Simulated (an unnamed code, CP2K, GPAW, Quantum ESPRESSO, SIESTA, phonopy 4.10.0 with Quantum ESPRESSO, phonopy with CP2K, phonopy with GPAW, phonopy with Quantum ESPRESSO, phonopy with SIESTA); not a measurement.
## MgTlBr3 (Pm-3m): zone-centre modes from displaced atoms

Is this structure of MgTlBr3 (Pm-3m) stable at the zone centre, and do the programs agree?

Main program and level: Quantum ESPRESSO 7.5; DFT LDA, plane waves, GBRV ultrasoft pseudopotentials (first level).

The structure was built from a prototype and need not be the compound's stable phase.

**1. Starting point**

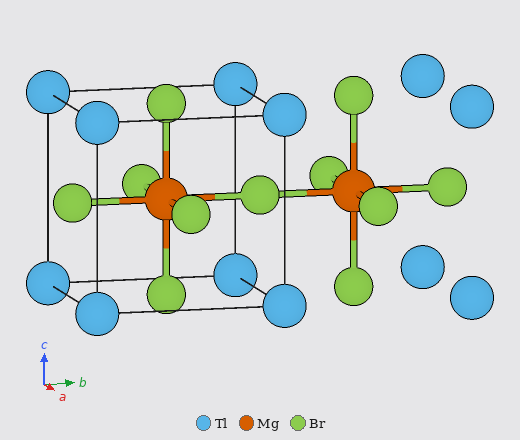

The starting structure, seen slightly off an axis (thallium blue, magnesium orange, bromine green). 1×2×1 cells are drawn. Some periodic images of atoms are drawn too.

**2. A probe with smearing**

A cheap run with smearing and empty bands tells whether the crystal has a gap, which sets the smearing width and the k meshes later on.

This step: DFT LDA, scalar-relativistic, plane waves, PAW; PAW set soft_1 (unnamed code).

The input, input.yaml:

```yaml
crystal:
  lattice:
    - [5.2528, 0.0, 0.0]
    - [0.0, 5.2528, 0.0]
    - [0.0, 0.0, 5.2528]
  atoms:
    - { symbol: Tl, position: [0.0, 0.0, 0.0] }
    - { symbol: Mg, position: [0.5, 0.5, 0.5] }
    - { symbol: Br, position: [0.5, 0.5, 0.0] }
    - { symbol: Br, position: [0.5, 0.0, 0.5] }
    - { symbol: Br, position: [0.0, 0.5, 0.5] }
kpoints:
  mp_grid: { grid: [4, 4, 4] }
hamiltonian:
  xc: lda
  pseudopotentials: { kind: paw, paw: { folder: soft_1 }, xc_functional: pbe }
scf:
  occupations: { method: gaussian, width: 0.1 }
output:
  forces: true
  stress: true
  eigenvalues: true
```

On the command line:

```console
$ dft run input.yaml --threads 4 --pin off --max-ram 9216MiB --backend cpu --events-out ev --progress --plain --runs-dir out
```

Numbers of over 12 decimals in the logs are rounded to 6 here.

What it wrote:

```text
Engine: dft, aarch64-unknown-linux-gnu
Pseudopotentials: kind: paw
Pseudopotential: Tl, paw, valence charge 13, recommended cutoff 420 eV (normal), soft_1/Tl.paw
Pseudopotential: Mg, paw, valence charge 10, recommended cutoff 420 eV (normal), soft_1/Mg.paw
Pseudopotential: Br, paw, valence charge 7, recommended cutoff 420 eV (normal), soft_1/Br.paw
Functional definition: SPW92
  exchange = slater_x
  correlation = pw_c
Crystal: 5 atoms, lattice volume = 144.935 Å³
Basis set: ecut = 420 eV, 2897 PW (Γ)
Bands: 27, of which v1, the nominal top of the filled ones, is band 22 counted from 1 (21 counted from 0)
Symmetry: 48 space group operations
Space group: Pm-3m (ITA 221), of the structure as read, at distance tolerance 5.3e-5 Å
k-points: 10 of 64
Non-local potential: Tl, projectors of the file, l = 0: 2, l = 1: 2, l = 2: 2, l = 3: 1
Non-local potential: Mg, projectors of the file, l = 0: 3, l = 1: 2, l = 2: 1
[...]
Σ components = -21137.036760   (vs F -21137.036760, Δ=0.00e0)
--- Forces (eV/Å), atoms counted from 1 ---
  atom   1  Tl    -0.00000000    -0.00000000    -0.00000000
  atom   2  Mg     0.00000000    -0.00000000    -0.00000000
  atom   3  Br    -0.00000000     0.00000000     0.00000000
  atom   4  Br     0.00000000     0.00000000     0.00000000
  atom   5  Br     0.00000000     0.00000000    -0.00000000
  max |Σ_I F_I| component: 1.96e-29 eV/Å
--- Stress (GPa, compression-positive) ---
       -1.928428      -0.000000       0.000000
        0.000000      -1.928428       0.000000
        0.000000       0.000000      -1.928428
  P = ⅓ Tr σ = -1.9284 GPa (-19.284 kbar)
--- Band table (eV; the first three rows and the last of 10) ---
  k-point 0: bands = [... 18 lower, 2.6231, 2.8240, 2.8240, 2.8240, 6.1459, 9.0285, 9.0285, 9.0285]
  k-point 1: bands = [... 18 lower, 2.5171, 2.6495, 2.8018, 2.8018, 7.1446, 7.5473, 8.5196, 8.5196]
  k-point 2: bands = [... 18 lower, 2.4178, 2.7952, 2.8522, 2.8522, 6.5532, 8.1755, 8.1755, 8.4711]
  k-point 9: bands = [... 18 lower, 2.3503, 3.4879, 3.4879, 3.4879, 8.9426, 8.9426, 8.9426, 9.2022]
[key lines of the parts left out:]
SCF converged after 7 iterations
Free energy (F): -21137.036760 eV
Fermi energy:    4.822444 eV
```

It took 0.69 s on 4 threads of Arm Neoverse V2, shared host; peak memory 0.39 GiB.

Worked out from the results:

```
pressure          : -1.928 GPa
gap on the k-mesh : 2.655 eV
volume per atom   : 28.99 Å³
```

A gap of 2.7 eV opens on this mesh, so the crystal is taken as an insulator; the start stands at -1.9 GPa.

**3. The level's own cell, Quantum ESPRESSO LDA**

A level has its own equilibrium cell, which is sought here; levels that aren't relaxed below take the first one's cell. Plane waves with GBRV ultrasoft potentials: the basis doesn't move with the atoms and converges with the cutoff.

This step: DFT LDA, plane waves, GBRV ultrasoft pseudopotentials (Quantum ESPRESSO 7.5).

The input, relax.py:

```python
import os
import numpy as np
from ase.io import read, write
from ase.calculators.espresso import Espresso, EspressoProfile
from ase.constraints import FixSymmetry
from ase.optimize import BFGS
from ase.filters import FrechetCellFilter

def calculator(label):
    return Espresso(profile=EspressoProfile(command='mpirun -n 4 pw.x -nk 4', pseudo_dir=os.path.abspath('pseudo')), directory=label,
                    pseudopotentials={'Tl': 'Tl.upf', 'Mg': 'Mg.upf', 'Br': 'Br.upf'}, kpts=(4, 4, 4),
                    input_data=dict(ecutwfc=61.0, ecutrho=366.0, occupations='smearing', smearing='gaussian', degauss=0.002, conv_thr=1e-10,
                                    mixing_beta=0.7, electron_maxstep=200, tprnfor=True, tstress=True))

atoms = read('POSCAR')
atoms.set_constraint(FixSymmetry(atoms, symprec=1e-3))
atoms.calc = calculator('relax')
opt = BFGS(FrechetCellFilter(atoms), trajectory='relax.traj')
if not opt.run(fmax=0.002, steps=80):
    raise RuntimeError('relaxation not converged')
print('cell', atoms.cell.cellpar().round(4), 'volume per atom', round(atoms.get_volume() / len(atoms), 4))
```

The input, POSCAR:

```
Tl Mg Br
 1.0000000000000000
     5.2527999999999997    0.0000000000000000    0.0000000000000000
     0.0000000000000000    5.2527999999999997    0.0000000000000000
     0.0000000000000000    0.0000000000000000    5.2527999999999997
 Tl  Mg  Br 
   1   1   3
Direct
  0.0000000000000000  0.0000000000000000  0.0000000000000000
  0.4999999999999999  0.4999999999999999  0.4999999999999999
  0.4999999999999999  0.4999999999999999  0.0000000000000000
  0.4999999999999999  0.0000000000000000  0.4999999999999999
  0.0000000000000000  0.4999999999999999  0.4999999999999999
```

On the command line:

```console
$ python relax.py
```

What it wrote:

```text
[clock times left out]
Step          Energy          fmax
BFGS:    0    -5578.647022        0.367255
BFGS:    1    -5578.652460        0.350553
BFGS:    2    -5578.702304        0.025580
BFGS:    3    -5578.703049        0.002195
BFGS:    4    -5578.702944        0.000050
cell [ 5.1401  5.1401  5.1401 90.     90.     90.    ] volume per atom 27.1605
```

Step by step:

```
step  energy less that of the first step (eV)  volume (Å³)
   1                                   0.0000       144.93
   2                                  -0.0054       144.48
   3                                  -0.0553       135.24
   4                                  -0.0560       135.85
   5                                  -0.0559       135.80
```

```
conventional cell, symmetrised  before  after  change
                         a (Å)   5.253  5.140  -2.1 %
                         b (Å)   5.253  5.140  -2.1 %
                         c (Å)   5.253  5.140  -2.1 %
              volume (Å³/atom)   28.99  27.16  -6.3 %
```

The relaxed structure:

```
CELL_PARAMETERS angstrom
5.14007 0.00000 0.00000
0.00000 5.14007 0.00000
0.00000 0.00000 5.14007
ATOMIC_POSITIONS crystal
Tl 0.00000 0.00000 0.00000
Mg 0.50000 0.50000 0.50000
Br 0.50000 0.50000 0.00000
Br 0.50000 0.00000 0.50000
Br 0.00000 0.50000 0.50000
```

Numbers from this step:

| Quantity | Value |
| --- | --- |
| volume per atom | 27.16 Å³ |

The cutoff is raised for this step, since the stress converges more slowly than the forces and a low one would shrink the cell.

**4. Displaced cells, Quantum ESPRESSO LDA (own cell)**

At the zone centre all cells move alike, so single atoms of the unit cell are moved, by 0.02 Å along the few directions that symmetry leaves unlike.

The input, forces.py:

```python
import os
import numpy as np
from ase.io import read, write
from ase.calculators.espresso import Espresso, EspressoProfile
from glob import glob

def calculator(label):
    return Espresso(profile=EspressoProfile(command='mpirun -n 4 pw.x -nk 4', pseudo_dir=os.path.abspath('pseudo')), directory=label,
                    pseudopotentials={'Tl': 'Tl.upf', 'Mg': 'Mg.upf', 'Br': 'Br.upf'}, kpts=(4, 4, 4),
                    input_data=dict(ecutwfc=45.0, ecutrho=270.0, occupations='smearing', smearing='gaussian', degauss=0.002, conv_thr=1e-10,
                                    mixing_beta=0.7, electron_maxstep=200, tprnfor=True, tstress=False))

forces = []
for name in sorted(glob('POSCAR-*')):
    atoms = read(name, format='vasp')
    atoms.calc = calculator(name.replace('POSCAR', 'disp'))
    forces.append(atoms.get_forces())
    print(name, 'energy', round(atoms.get_potential_energy(), 6), 'eV  largest force', round(float(abs(forces[-1]).max()), 5), 'eV/A', flush=True)
np.save('forces.npy', np.array(forces))
```

The input, POSCAR:

```
Tl Mg Br
 1.0000000000000000
     5.1400722999999973    0.0000000000000000    0.0000000000000000
     0.0000000000000000    5.1400722999999973    0.0000000000000000
     0.0000000000000000    0.0000000000000000    5.1400722999999973
 Tl  Mg  Br 
   1   1   3
Direct
  0.0000000000000000  0.0000000000000000  0.0000000000000000
  0.5000000000000000  0.5000000000000000  0.5000000000000000
  0.5000000000000000  0.5000000000000000  0.0000000000000000
  0.5000000000000000  0.0000000000000000  0.5000000000000000
  0.0000000000000000  0.5000000000000000  0.5000000000000000
```

The input, displace.py:

```python
import phonopy
from phonopy.interface.calculator import read_crystal_structure, write_supercells_with_displacements

cell, info = read_crystal_structure('POSCAR', interface_mode='vasp')
ph = phonopy.Phonopy(cell, supercell_matrix=[1, 1, 1], primitive_matrix='P')
ph.generate_displacements(distance=0.02)
write_supercells_with_displacements('vasp', ph.supercell, ph.supercells_with_displacements)
ph.save('phonopy_disp.yaml')
print(len(ph.supercells_with_displacements), 'displaced supercells of', len(ph.supercell), 'atoms')
```

On the command line:

```console
$ python displace.py
$ python forces.py
```

What it wrote:

```text
POSCAR-001 energy -5578.678063 eV  largest force 0.00469 eV/A
POSCAR-002 energy -5578.677275 eV  largest force 0.09443 eV/A
POSCAR-003 energy -5578.677256 eV  largest force 0.10556 eV/A
```

The largest force components lie between 0.0047 and 0.11 eV/Å; forces this small want a tight SCF. The forces are taken at 45 Ry, well under the cutoff of the relaxation, so they carry a larger basis error.

**5. Force constants by phonopy, Quantum ESPRESSO LDA (own cell)**

Forces over shifts give the constants, symmetry fills in the rest, and the drift of the forces is removed so that the acoustic modes vanish at Γ.

The input, phonons.py:

```python
import numpy as np
import phonopy

ph = phonopy.load('phonopy_disp.yaml', produce_fc=False, is_nac=False)
f = np.load('forces.npy')
ph.forces = f - f.mean(axis=1, keepdims=True)
ph.produce_force_constants()
ph.symmetrize_force_constants()
ph.run_qpoints([[0, 0, 0]])
print('THz', np.round(ph.qpoints.frequencies[0], 3))
ph.set_irreps([0, 0, 0], degeneracy_tolerance=0.05)
ph.show_irreps()
```

On the command line:

```console
$ python phonons.py
```

What it wrote:

```text
THz [-0.793 -0.793 -0.793 -0.    -0.    -0.     1.296  1.296  1.296  2.328
  2.328  2.328  7.705  7.705  7.705]

-------------------------------
  Irreducible representations
-------------------------------
q-point: [0. 0. 0.]
Point group: m-3m
Point group at q-point: m-3m

Original rotation matrices:

     1         2         3         4         5         6
 --------  --------  --------  --------  --------  --------
  1  0  0  -1  0  0   0 -1  0   0  1  0  -1  0  0   1  0  0
  0  1  0   0 -1  0   1  0  0  -1  0  0   0 -1  0   0  1  0
  0  0  1   0  0 -1   0  0  1   0  0 -1   0  0  1   0  0 -1

     7         8         9        10        11        12
 --------  --------  --------  --------  --------  --------
  0  1  0   0 -1  0   1  0  0  -1  0  0   0 -1  0   0  1  0
 -1  0  0   1  0  0   0 -1  0   0  1  0  -1  0  0   1  0  0
  0  0  1   0  0 -1   0  0 -1   0  0  1   0  0 -1   0  0  1

    13        14        15        16        17        18
 --------  --------  --------  --------  --------  --------
 -1  0  0   1  0  0   0  1  0   0 -1  0   0  0  1   0  0 -1
  0  1  0   0 -1  0   1  0  0  -1  0  0   1  0  0  -1  0  0
  0  0 -1   0  0  1   0  0 -1   0  0  1   0  1  0   0 -1  0

    19        20        21        22        23        24
 --------  --------  --------  --------  --------  --------
  0  0  1   0  0 -1   0  0  1   0  0 -1   0  0  1   0  0 -1
  0 -1  0   0  1  0  -1  0  0   1  0  0   0  1  0   0 -1  0
  1  0  0  -1  0  0   0 -1  0   0  1  0  -1  0  0   1  0  0

    25        26        27        28        29        30
 --------  --------  --------  --------  --------  --------
  0  0 -1   0  0  1   0  0 -1   0  0  1   0  0 -1   0  0  1
  1  0  0  -1  0  0   0 -1  0   0  1  0  -1  0  0   1  0  0
  0 -1  0   0  1  0  -1  0  0   1  0  0   0  1  0   0 -1  0

    31        32        33        34        35        36
 --------  --------  --------  --------  --------  --------
  0  0 -1   0  0  1   0  1  0   0 -1  0   1  0  0  -1  0  0
[...]
37        38        39        40        41        42
 --------  --------  --------  --------  --------  --------
[...]
43        44        45        46        47        48
 --------  --------  --------  --------  --------  --------
[...]
Transformation matrix:

 1.000  0.000  0.000
 0.000  1.000  0.000
 0.000  0.000  1.000

Rotation matrices after transformation matrix:

     E         i        C4        S4       C4^2       sgh
 --------  --------  --------  --------  --------  --------
[...]
C4        S4       C4^2       sgh       C2        sgd
 --------  --------  --------  --------  --------  --------
[...]
C4^2       sgh       C2        sgd       C3        S6
 --------  --------  --------  --------  --------  --------
[...]
C2        sgd       C3        S6        C4        S4
 --------  --------  --------  --------  --------  --------
[...]
C3        S6        C2        sgd       C3        S6
 --------  --------  --------  --------  --------  --------
[...]
C4        S4        C3        S6        C4        S4
 --------  --------  --------  --------  --------  --------
[...]
0  1  0   0 -1  0   0  0  1   0  0 -1   0  0  1   0  0 -1
  1  0  0  -1  0  0   1  0  0  -1  0  0   0 -1  0   0  1  0

    C3        S6        C2        sgd       C3        S6
 --------  --------  --------  --------  --------  --------
  0 -1  0   0  1  0  -1  0  0   1  0  0   0 -1  0   0  1  0
  0  0  1   0  0 -1   0  0  1   0  0 -1   0  0 -1   0  0  1
 -1  0  0   1  0  0   0  1  0   0 -1  0   1  0  0  -1  0  0

    C2        sgd       C3        S6        C4        S4
 --------  --------  --------  --------  --------  --------
 -1  0  0   1  0  0   0  1  0   0 -1  0   1  0  0  -1  0  0
  0  0 -1   0  0  1   0  0 -1   0  0  1   0  0 -1   0  0  1
  0 -1  0   0  1  0  -1  0  0   1  0  0   0  1  0   0 -1  0

Character table:

  1 (  -0.793): T1u
    ( 3,   0.0) ( 3, 180.0) ( 1,   0.0) ( 1, 180.0) ( 1, 180.0) ( 1,   0.0)
    ( 1,   0.0) ( 1, 180.0) ( 1, 180.0) ( 1,   0.0) ( 1, 180.0) ( 1,   0.0)
    ( 1, 180.0) ( 1,   0.0) ( 1, 180.0) ( 1,   0.0) ( 0,   0.0) ( 0,   0.0)
    ( 1, 180.0) ( 1,   0.0) ( 0,   0.0) ( 0,   0.0) ( 1,   0.0) ( 1, 180.0)
    ( 0,   0.0) ( 0,   0.0) ( 1, 180.0) ( 1,   0.0) ( 0,   0.0) ( 0,   0.0)
    ( 1,   0.0) ( 1, 180.0) ( 0,   0.0) ( 0,   0.0) ( 1,   0.0) ( 1, 180.0)
    ( 0,   0.0) ( 0,   0.0) ( 1, 180.0) ( 1,   0.0) ( 0,   0.0) ( 0,   0.0)
    ( 1, 180.0) ( 1,   0.0) ( 0,   0.0) ( 0,   0.0) ( 1,   0.0) ( 1, 180.0)

  4 (  -0.000): T1u
    ( 3,   0.0) ( 3, 180.0) ( 1,   0.0) ( 1, 180.0) ( 1, 180.0) ( 1,   0.0)
    ( 1,   0.0) ( 1, 180.0) ( 1, 180.0) ( 1,   0.0) ( 1, 180.0) ( 1,   0.0)
    ( 1, 180.0) ( 1,   0.0) ( 1, 180.0) ( 1,   0.0) ( 0,   0.0) ( 0,   0.0)
    ( 1, 180.0) ( 1,   0.0) ( 0,   0.0) ( 0,   0.0) ( 1,   0.0) ( 1, 180.0)
    ( 0,   0.0) ( 0,   0.0) ( 1, 180.0) ( 1,   0.0) ( 0,   0.0) ( 0,   0.0)
    ( 1,   0.0) ( 1, 180.0) ( 0,   0.0) ( 0,   0.0) ( 1,   0.0) ( 1, 180.0)
    ( 0,   0.0) ( 0,   0.0) ( 1, 180.0) ( 1,   0.0) ( 0,   0.0) ( 0,   0.0)
    ( 1, 180.0) ( 1,   0.0) ( 0,   0.0) ( 0,   0.0) ( 1,   0.0) ( 1, 180.0)

  7 (   1.296): T2u
[...]
10 (   2.328): T1u
[...]
13 (   7.705): T1u
    ( 3,   0.0) ( 3, 180.0) ( 1,   0.0) ( 1, 180.0) ( 1, 180.0) ( 1,   0.0)
    ( 1,   0.0) ( 1, 180.0) ( 1, 180.0) ( 1,   0.0) ( 1, 180.0) ( 1,   0.0)
    ( 1, 180.0) ( 1,   0.0) ( 1, 180.0) ( 1,   0.0) ( 0,   0.0) ( 0,   0.0)
    ( 1, 180.0) ( 1,   0.0) ( 0,   0.0) ( 0,   0.0) ( 1,   0.0) ( 1, 180.0)
    ( 0,   0.0) ( 0,   0.0) ( 1, 180.0) ( 1,   0.0) ( 0,   0.0) ( 0,   0.0)
    ( 1,   0.0) ( 1, 180.0) ( 0,   0.0) ( 0,   0.0) ( 1,   0.0) ( 1, 180.0)
    ( 0,   0.0) ( 0,   0.0) ( 1, 180.0) ( 1,   0.0) ( 0,   0.0) ( 0,   0.0)
    ( 1, 180.0) ( 1,   0.0) ( 0,   0.0) ( 0,   0.0) ( 1,   0.0) ( 1, 180.0)
```

Worked out from the results:

| Item | Value |
| --- | --- |
| highest optical zone-centre mode (no LO-TO term) | 257 cm⁻¹ |
| lowest optical zone-centre mode | -26.45 cm⁻¹ |

No LO-TO term; unit eigenvectors of the mass-weighted matrix. The modes at Γ (shares of kinetic energy by element, %) (negative means imaginary):

```
mode  frequency (cm⁻¹)  symmetry  Tl %  Mg %  Br %
   1             -26.4       T1u    55     1    43
   2             -26.4       T1u    55     1    43
   3             -26.4       T1u    55     1    43
   4               0.0       T1u    44     5    51
   5               0.0       T1u    44     5    51
   6               0.0       T1u    44     5    51
   7              43.2       T2u     0     0   100
   8              43.2       T2u     0     0   100
   9              43.2       T2u     0     0   100
  10              77.6       T1u     1    29    69
  11              77.6       T1u     1    29    69
  12              77.6       T1u     1    29    69
  13             257.0       T1u     0    64    36
  14             257.0       T1u     0    64    36
  15             257.0       T1u     0    64    36
```

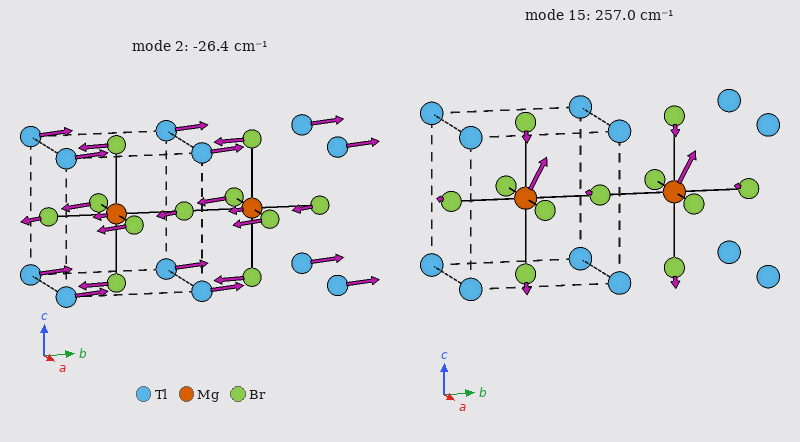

Displacement patterns of modes 2 and 15 at Γ; arrows are exaggerated. 1×2×1 cells are drawn. Some periodic images of atoms are drawn too.

The lowest optical mode at Γ is imaginary, 26i cm⁻¹.

**6. Relaxing the cell, GPAW LDA**

A level has its own equilibrium cell, which is sought here; levels that aren't relaxed below take the first one's cell. Plane waves don't move with the atoms and converge with the cutoff; the PAW setups add fixed atomic parts.

This step: DFT LDA, scalar-relativistic, plane waves, GPAW PAW setups (GPAW 26.7.0).

The input, relax.py:

```python
import os
import numpy as np
from ase.io import read, write
from gpaw import GPAW, PW, FermiDirac
from ase.constraints import FixSymmetry
from ase.optimize import BFGS
from ase.filters import FrechetCellFilter

def calculator(label):
    return GPAW(mode=PW(850), xc='LDA', kpts={'size': (4, 4, 4), 'gamma': True}, occupations=FermiDirac(0.01),
                convergence={'forces': 1e-4, 'density': 1e-7}, maxiter=200, txt=label + '.txt')

atoms = read('POSCAR')
atoms.set_constraint(FixSymmetry(atoms, symprec=1e-3))
atoms.calc = calculator('relax')
opt = BFGS(FrechetCellFilter(atoms), trajectory='relax.traj')
if not opt.run(fmax=0.002, steps=80):
    raise RuntimeError('relaxation not converged')
print('cell', atoms.cell.cellpar().round(4), 'volume per atom', round(atoms.get_volume() / len(atoms), 4))
```

POSCAR is that of step 4.

On the command line:

```console
$ mpirun -n 4 gpaw python relax.py
```

What it wrote:

```text
[clock times left out]
Step          Energy          fmax
BFGS:    0      -17.208499        0.017556
BFGS:    1      -17.208516        0.016638
BFGS:    2      -17.208645        0.000042
cell [ 5.145  5.145  5.145 90.    90.    90.   ] volume per atom 27.2387
cell [ 5.145  5.145  5.145 90.    90.    90.   ] volume per atom 27.2387
cell [ 5.145  5.145  5.145 90.    90.    90.   ] volume per atom 27.2387
cell [ 5.145  5.145  5.145 90.    90.    90.   ] volume per atom 27.2387
```

Little changed from the start: no atom moved by 0.005 Å and no cell edge by 0.1 %.

Numbers from this step:

| Quantity | Value |
| --- | --- |
| volume per atom | 27.24 Å³ |

Its volume is 0.3 % above that of the first level. The cutoff is raised for this step, since the stress converges more slowly than the forces and a low one would shrink the cell.

[end of part 1 of 3]

[Host names and launcher messages were left out of these logs when they were recorded.]

[Logs are printed without paths, hosts, clocks, repeated set-up lines and the standing remarks that a program may print on its own settings, such as how far it seeks lower states.]

[Hosts, paths, dates, database ids (printed as entryN), source tags and the programs' standing remarks are cut or masked in the printed files.]
